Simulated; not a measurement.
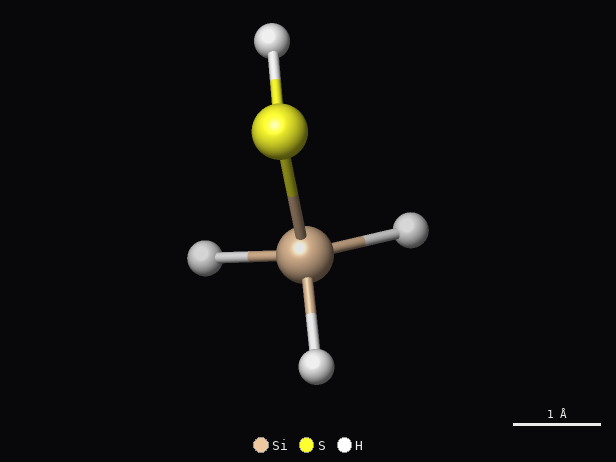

Figure made from data computed with an electronic-structure code.

Ball-and-stick drawing of a structure.

Which formula does it have?

Answer. H4SSi, 6 atoms: 4 hydrogen, 1 sulfur and 1 silicon.

What is the point group of this geometry?

Answer. Cs.

Run time: a run of the PBE0-D4/def2-TZVP relaxation behind this (6 atoms in its input) took 3.1 s on 4 threads of Arm Neoverse V2. The host was shared with other jobs. The program was a development build.
